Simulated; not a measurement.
# Nudged elastic band, with input and output: C3H7IO2

- system: C3H7IO2, SMILES CCC(O)(O)I
- method: RKS BLYP-D4/def2-SVP

One setting was made poor on purpose. It belongs to a series of runs on one base structure; here: band between the two ends. Figures and captions count atoms from 1; the log counts them from 0 in places.

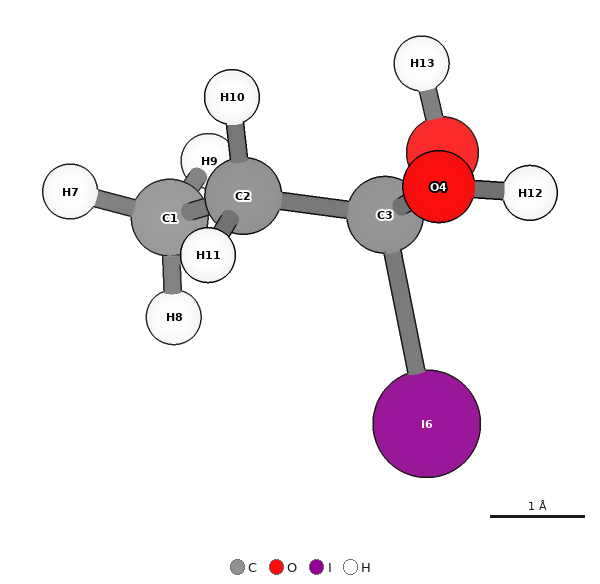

Fig. 1: The starting structure (ball-and-stick view, seen at a tilt; atoms are numbered from 1 in the order of the input).

Key numbers:

- outcome: converged
- highest image above the start: 0.002 eV
- highest image above the end: 0.231 eV
- hardware: 2 threads of Arm Neoverse N1, 16 GiB of memory available, shared host
- wall time: 5.6 min (CPU time 11 min)
- peak memory: 0.21 GiB

Notes:

A deliberately poor setting: straight start. Whether the highest image is a saddle point, and of what order, was not checked.

The input:
```yaml
crystal:
  periodic: [false, false, false]
  atoms:
    - { symbol: C, position_ang: [-0.063871, -1.336808, 1.000133] }
    - { symbol: C, position_ang: [0.36075, -0.643849, -0.299774] }
    - { symbol: C, position_ang: [-0.17507, 0.77752, -0.492798] }
    - { symbol: O, position_ang: [0.336061, 1.289175, -1.666997] }
    - { symbol: O, position_ang: [0.007903, 1.631019, 0.602433] }
    - { symbol: I, position_ang: [-2.496171, 0.705485, -0.662654] }
    - { symbol: H, position_ang: [0.459804, -2.30682, 1.107434] }
    - { symbol: H, position_ang: [-1.154265, -1.527319, 1.01264] }
    - { symbol: H, position_ang: [0.176365, -0.710731, 1.881591] }
    - { symbol: H, position_ang: [1.470464, -0.534031, -0.333387] }
    - { symbol: H, position_ang: [0.087159, -1.240753, -1.190977] }
    - { symbol: H, position_ang: [0.038171, 2.221213, -1.732895] }
    - { symbol: H, position_ang: [0.973101, 1.6414, 0.79005] }
basis:
  gaussian: { orbitals: def2-SVP }
hamiltonian:
  xc: blyp
  dispersion: d4
neb:
  order_check: false
  images: 5
  f_tol: 0.03
  max_iterations: 60
  initial_path: linear
  final_atoms:
    - { symbol: C, position_ang: [0.04161366, -1.27124884, 1.00511787] }
    - { symbol: C, position_ang: [0.38394587, -0.67366726, -0.36439734] }
    - { symbol: C, position_ang: [-0.01401045, 0.78874563, -0.56092767] }
    - { symbol: O, position_ang: [0.40513518, 1.24961184, -1.76037923] }
    - { symbol: O, position_ang: [0.32092557, 1.66970345, 0.43981667] }
    - { symbol: I, position_ang: [-2.49758951, 0.80004392, -0.57809074] }
    - { symbol: H, position_ang: [0.41435763, -2.3117356, 1.07127527] }
    - { symbol: H, position_ang: [-1.05262382, -1.28483936, 1.17468904] }
    - { symbol: H, position_ang: [0.52057836, -0.70038169, 1.82777113] }
    - { symbol: H, position_ang: [1.48696636, -0.67998732, -0.51825536] }
    - { symbol: H, position_ang: [-0.06133637, -1.2626493, -1.18767641] }
    - { symbol: H, position_ang: [0.24327046, 2.21721504, -1.78471812] }
    - { symbol: H, position_ang: [-0.17083192, 1.42469049, 1.25057391] }
```

Command:
```bash
dft run input.yaml --threads 2 --pin off --max-ram 3072MiB --backend cpu --events-out ev --progress --plain --runs-dir out
```

What the program printed:
```
Engine: dft, aarch64-unknown-linux-gnu
Functional definition: BLYP
  parameter beta = 0.0042
  parameter a = 0.04918
  parameter b = 0.132
  parameter c = 0.2533
  parameter d = 0.349
  exchange = b88_x(beta = beta)
  correlation = lyp_c(a = a, b = b, c = c, d = d)
1482 factors; their error is unknown
mean field evaluation 1: about -15396.5784 eV, gradient 8.0e1 eV
mean field evaluation 2: about -15361.9821 eV, gradient 1.4e2 eV
mean field evaluation 4: about -15410.1882 eV, gradient 1.2e1 eV
mean field evaluation 8: about -15410.4921 eV, gradient 2.0e-1 eV
mean field evaluation 16: about -15410.4376 eV, gradient 2.2e-3 eV
mean field -15410.43762936 eV, -566.3231373091 hartree, gradient 8.9e-6 eV, S^2 0.000000; 0 other end points of the search recorded, 0 dependent functions left out
the calculation of the forces begins
reference -15410.43796344 eV, -566.3231495863 hartree; 33, 33 occupied and 98, 98 virtual orbitals, 1482 factors
1482 factors; their error is unknown
mean field evaluation 32: about -15410.6741 eV, gradient 7.3e-2 eV
mean field -15410.67408401 eV, -566.3318268573 hartree, gradient 4.4e-5 eV, S^2 0.000000; 0 other end points of the search recorded, 0 dependent functions left out
[... from here on the field's lines of each further geometry are left out, up to the last ...]
NEB iter   1: max|band force component| = 9.660e1 eV/Å  barrier→ = 13.0231 eV  barrier← = 13.2528 eV  Δτ_max = 0.1967 Å  (213 SCF iters)
NEB iter   2: max|band force component| = 4.204e1 eV/Å  barrier→ = 5.6775 eV  barrier← = 5.9072 eV  Δτ_max = 0.2000 Å  (187 SCF iters)
NEB iter   3: max|band force component| = 1.714e1 eV/Å  barrier→ = 1.6496 eV  barrier← = 1.8793 eV  Δτ_max = 0.2000 Å  (180 SCF iters)
NEB iter   4: max|band force component| = 7.901e0 eV/Å  barrier→ = 0.5666 eV  barrier← = 0.7963 eV  Δτ_max = 0.1982 Å  (162 SCF iters)
NEB iter   5: max|band force component| = 2.908e0 eV/Å  barrier→ = 0.1614 eV  barrier← = 0.3910 eV  Δτ_max = 0.1988 Å  (155 SCF iters)
NEB iter   6: max|band force component| = 1.625e0 eV/Å  barrier→ = 0.0229 eV  barrier← = 0.2525 eV  Δτ_max = 0.1194 Å  (163 SCF iters)
NEB iter   7: max|band force component| = 6.803e-1 eV/Å  barrier→ = 0.0045 eV  barrier← = 0.2341 eV  Δτ_max = 0.0553 Å  (160 SCF iters)
NEB iter   8: max|band force component| = 4.210e-1 eV/Å  barrier→ = 0.0025 eV  barrier← = 0.2321 eV  CI = image 1  Δτ_max = 0.0269 Å  (163 SCF iters)
NEB iter   9: max|band force component| = 2.236e-1 eV/Å  barrier→ = 0.0020 eV  barrier← = 0.2316 eV  CI = image 1  Δτ_max = 0.0246 Å  (165 SCF iters)
NEB iter  10: max|band force component| = 6.102e-2 eV/Å  barrier→ = 0.0017 eV  barrier← = 0.2313 eV  CI = image 1  Δτ_max = 0.0153 Å  (166 SCF iters)
NEB iter  11: max|band force component| = 3.294e-2 eV/Å  barrier→ = 0.0016 eV  barrier← = 0.2313 eV  CI = image 1  Δτ_max = 0.0109 Å  (158 SCF iters)
the calculation of the forces begins
reference -15410.66528370 eV, -566.3315034520 hartree; 33, 33 occupied and 98, 98 virtual orbitals, 1482 factors
1482 factors; their error is unknown
mean field evaluation 640: about -15410.4933 eV, gradient 2.1e-1 eV
mean field -15410.43644704 eV, -566.3230938598 hartree, gradient 1.8e-5 eV, S^2 0.000000; 1 other end points of the search recorded, 0 dependent functions left out
the calculation of the forces begins
reference -15410.43677927 eV, -566.3231060689 hartree; 33, 33 occupied and 98, 98 virtual orbitals, 1482 factors
NEB iter  12: max|band force component| = 2.921e-2 eV/Å  barrier→ = 0.0016 eV  barrier← = 0.2312 eV  CI = image 1  Δτ_max = 0.0000 Å  (330 SCF iters)
```

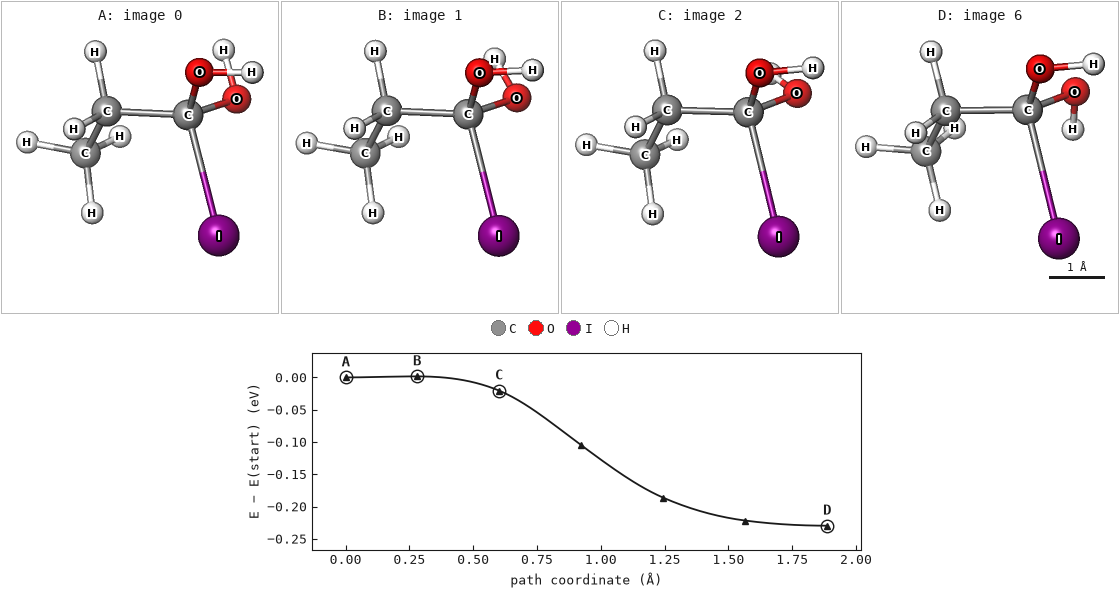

Fig. 2: Images of the last band (counted from 0; ball-and-stick, seen at a tilt) above the energy along the path; the line is a cubic interpolation that uses the forces. The highest image is number 1, 0.002 eV above the start and 0.231 eV above the end (the climbing image); the end lies 0.230 eV below the start. The path is 1.89 Å long. The band converged in 12 iterations.

```
Total energy: -15411.14033742 eV, -566.3489613542 hartree
Atom 0 at    -0.031284    -1.311335     1.000522 Å, force     0.001318    -0.000560    -0.002893 eV/Å
Atom 1 at     0.379781    -0.620061    -0.305528 Å, force     0.000597    -0.003830    -0.000568 eV/Å
Atom 2 at    -0.182682     0.787257    -0.516298 Å, force     0.000252     0.002255     0.011048 eV/Å
Atom 3 at     0.289608     1.284746    -1.709692 Å, force    -0.005747     0.002816    -0.000158 eV/Å
Atom 4 at    -0.002587     1.665464     0.553717 Å, force    -0.002143    -0.002454    -0.007632 eV/Å
Atom 5 at    -2.521279     0.656375    -0.677423 Å, force     0.003110     0.001077    -0.003327 eV/Å
Atom 6 at     0.499631    -2.277495     1.106488 Å, force    -0.000351     0.000766     0.001266 eV/Å
Atom 7 at    -1.120399    -1.507143     1.020901 Å, force    -0.000434    -0.000071     0.000752 eV/Å
Atom 8 at     0.211107    -0.688638     1.884821 Å, force    -0.000397     0.000249     0.000735 eV/Å
Atom 9 at     1.487601    -0.491581    -0.344560 Å, force    -0.000553     0.000527    -0.000977 eV/Å
Atom 10 at     0.114440    -1.230197    -1.189765 Å, force     0.000256    -0.000872     0.000154 eV/Å
Atom 11 at     0.022224     2.226890    -1.758573 Å, force     0.001041    -0.000160    -0.000926 eV/Å
Atom 12 at     0.874240     1.471222     0.950188 Å, force     0.003051     0.000258     0.002526 eV/Å
Dipole moment:     0.655123     0.000028     0.147094 e Å
this run last wrote the band of iteration 12 to [file]
```

The last band as extended XYZ (Å, eV, eV/Å):
```
13
Properties=species:S:1:pos:R:3:forces:R:3 image=0 energy=-15411.14162
C    -0.0639   -1.3368    1.0001   -0.0003   0.0002   0.0008
C     0.3608   -0.6438   -0.2998    0.0008   0.0011  -0.0022
C    -0.1751    0.7775   -0.4928   -0.0015   0.0023   0.0027
O     0.3361    1.2892   -1.6670   -0.0020  -0.0005   0.0005
O     0.0079    1.6310    0.6024   -0.0097   0.0032   0.0001
I    -2.4962    0.7055   -0.6627    0.0015  -0.0006  -0.0006
H     0.4598   -2.3068    1.1074    0.0000  -0.0006   0.0021
H    -1.1543   -1.5273    1.0126   -0.0003  -0.0006   0.0005
H     0.1764   -0.7107    1.8816    0.0011  -0.0010   0.0004
H     1.4705   -0.5340   -0.3334    0.0006  -0.0006   0.0000
H     0.0872   -1.2408   -1.1910    0.0001   0.0000  -0.0026
H     0.0382    2.2212   -1.7329    0.0025  -0.0001  -0.0008
H     0.9731    1.6414    0.7901    0.0072  -0.0027  -0.0010
13
Properties=species:S:1:pos:R:3:forces:R:3 image=1 energy=-15411.14000
C    -0.0313   -1.3113    1.0005    0.0013  -0.0006  -0.0029
C     0.3798   -0.6201   -0.3055    0.0006  -0.0038  -0.0006
C    -0.1827    0.7873   -0.5163    0.0003   0.0023   0.0110
O     0.2896    1.2847   -1.7097   -0.0057   0.0028  -0.0002
O    -0.0026    1.6655    0.5537   -0.0021  -0.0025  -0.0076
I    -2.5213    0.6564   -0.6774    0.0031   0.0011  -0.0033
H     0.4996   -2.2775    1.1065   -0.0004   0.0008   0.0013
H    -1.1204   -1.5071    1.0209   -0.0004  -0.0001   0.0008
H     0.2111   -0.6886    1.8848   -0.0004   0.0002   0.0007
H     1.4876   -0.4916   -0.3446   -0.0006   0.0005  -0.0010
H     0.1144   -1.2302   -1.1898    0.0003  -0.0009   0.0002
H     0.0222    2.2269   -1.7586    0.0010  -0.0002  -0.0009
H     0.8742    1.4712    0.9502    0.0031   0.0003   0.0025
13
Properties=species:S:1:pos:R:3:forces:R:3 image=2 energy=-15411.16196
C    -0.0049   -1.2935    0.9978    0.0016   0.0101  -0.0031
C     0.4070   -0.5998   -0.3078    0.0122   0.0030  -0.0036
C    -0.1591    0.8021   -0.5355    0.0190   0.0096  -0.0069
O     0.2408    1.2721   -1.7583   -0.0261  -0.0099  -0.0311
O     0.0628    1.7223    0.4741    0.0551   0.0362  -0.0453
I    -2.5469    0.6101   -0.6571   -0.0138  -0.0012   0.0136
H     0.5381   -2.2525    1.1078    0.0043   0.0084  -0.0002
H    -1.0917   -1.5014    1.0120    0.0069   0.0141   0.0009
H     0.2267   -0.6772    1.8919    0.0101   0.0045   0.0031
H     1.5139   -0.4684   -0.3459    0.0078   0.0000  -0.0055
H     0.1400   -1.2144   -1.1878   -0.0045   0.0074   0.0003
H     0.0047    2.2229   -1.7988    0.0037  -0.0038  -0.0153
H     0.6891    1.3431    1.1223   -0.0764  -0.0785   0.0930
13
Properties=species:S:1:pos:R:3:forces:R:3 image=3 energy=-15411.24626
C     0.0281   -1.2836    0.9897    0.0127   0.0105  -0.0042
C     0.4412   -0.5898   -0.3159    0.0203  -0.0087  -0.0124
C    -0.1250    0.8095   -0.5484    0.0373   0.0310  -0.0123
O     0.2163    1.2734   -1.7819   -0.0158  -0.0072  -0.0205
O     0.1436    1.7442    0.4224    0.1323   0.0016  -0.0841
I    -2.5613    0.5644   -0.6281   -0.0105   0.0131   0.0525
H     0.5875   -2.2318    1.1093    0.0063   0.0084  -0.0005
H    -1.0552   -1.5086    0.9968    0.0098   0.0207   0.0016
H     0.2468   -0.6668    1.8892    0.0217   0.0095  -0.0050
H     1.5464   -0.4511   -0.3475    0.0148  -0.0189  -0.0167
H     0.1729   -1.2069   -1.1930   -0.0117   0.0021  -0.0060
H    -0.0307    2.2216   -1.8239    0.0008  -0.0053  -0.0246
H     0.4096    1.2912    1.2462   -0.2180  -0.0568   0.1321
13
Properties=species:S:1:pos:R:3:forces:R:3 image=4 energy=-15411.32767
C     0.0634   -1.2818    0.9817    0.0120   0.0037  -0.0010
C     0.4662   -0.5970   -0.3311   -0.0019  -0.0203  -0.0107
C    -0.0925    0.8062   -0.5547    0.0332   0.0138   0.0000
O     0.2359    1.2790   -1.7817    0.0087  -0.0062  -0.0035
O     0.1926    1.7314    0.4156    0.0610   0.0072  -0.0357
I    -2.5576    0.5647   -0.5826    0.0118   0.0154   0.0352
H     0.6267   -2.2266    1.1073    0.0050  -0.0030  -0.0029
H    -1.0191   -1.5098    0.9969    0.0085   0.0108   0.0082
H     0.2913   -0.6560    1.8729    0.0252   0.0056  -0.0111
H     1.5711   -0.4611   -0.3705    0.0040  -0.0170  -0.0207
H     0.1833   -1.2142   -1.2035   -0.0127  -0.0078  -0.0081
H    -0.0413    2.2187   -1.8300    0.0052  -0.0022  -0.0030
H     0.1002    1.3121    1.2944   -0.1600   0.0000   0.0533
13
Properties=species:S:1:pos:R:3:forces:R:3 image=5 energy=-15411.36327
C     0.1109   -1.2844    0.9820    0.0054   0.0030   0.0036
C     0.4765   -0.6092   -0.3453   -0.0010  -0.0054  -0.0059
C    -0.0823    0.7969   -0.5538   -0.0040   0.0097   0.0003
O     0.2731    1.2894   -1.7625    0.0120  -0.0068   0.0120
O     0.1680    1.7142    0.4368    0.0099  -0.0051   0.0123
I    -2.5514    0.5503   -0.5789   -0.0013  -0.0024  -0.0001
H     0.6608   -2.2394    1.0892   -0.0007  -0.0047  -0.0060
H    -0.9740   -1.4955    1.0374    0.0053   0.0039   0.0093
H     0.3874   -0.6549    1.8548    0.0176  -0.0002  -0.0056
H     1.5802   -0.4751   -0.4149   -0.0027  -0.0078  -0.0107
H     0.1691   -1.2272   -1.2093   -0.0080  -0.0037   0.0014
H    -0.0084    2.2285   -1.8028    0.0075   0.0022   0.0086
H    -0.1894    1.3718    1.2821   -0.0401   0.0172  -0.0194
13
Properties=species:S:1:pos:R:3:forces:R:3 image=6 energy=-15411.37126
C     0.1639   -1.2697    0.9946    0.0001  -0.0017  -0.0023
C     0.4749   -0.6172   -0.3571    0.0004   0.0005   0.0004
C    -0.0925    0.7881   -0.5541    0.0026   0.0019  -0.0010
O     0.3060    1.3122   -1.7345    0.0008  -0.0024   0.0011
O     0.0993    1.6904    0.4652   -0.0041  -0.0017  -0.0003
I    -2.5568    0.4964   -0.6555    0.0001  -0.0011  -0.0001
H     0.6589   -2.2577    1.0642   -0.0008  -0.0003  -0.0002
H    -0.9254   -1.4190    1.1268    0.0003  -0.0004   0.0014
H     0.5423   -0.6554    1.8381   -0.0007   0.0000  -0.0002
H     1.5749   -0.4868   -0.4735    0.0009  -0.0018  -0.0010
H     0.1322   -1.2454   -1.2002   -0.0004   0.0018   0.0010
H     0.0278    2.2530   -1.7558   -0.0009   0.0010   0.0003
H    -0.3850    1.3767    1.2566    0.0016   0.0042   0.0010
```
